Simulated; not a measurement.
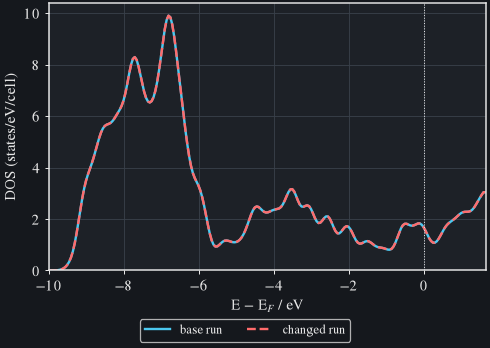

Densities of states of two runs on YAg2P2, space group I4/mmm, 5 atoms in the cell, each from its own Fermi level, built from the levels of each run's k mesh with Gaussians 0.4 eV wide, which blur the band edges.

Base run: DFT with r2SCAN, PAW plane waves, no spin polarisation, 5×5×5 k mesh, 500 eV cutoff, Methfessel-Paxton smearing of 0.28 eV.

The second run changes scf.mixing.algorithm from the default to broyden and scf.mixing.beta from the default to 0.2.

Question: What do the changes do to the electronic structure?

Answer: Almost nothing at this scale: the two curves lie nearly on top of each other. Both runs have no gap on their mesh. The free energy is unchanged within 0.1 meV an atom.

On the base run: The structure was built from a prototype or by substitution, so it need not be a known phase. The atoms aren't at rest in this cell (largest force 3.5 eV/Å), so the relaxed material can differ.

Time and hardware: of two timed runs behind this (inputs of 5 atoms), the shorter took 8.9 s of wall time and the longer 12 s, on one thread of Intel Xeon Platinum 8259CL (Skylake/Cascade Lake). The hosts were shared with other jobs. The program was a development build.
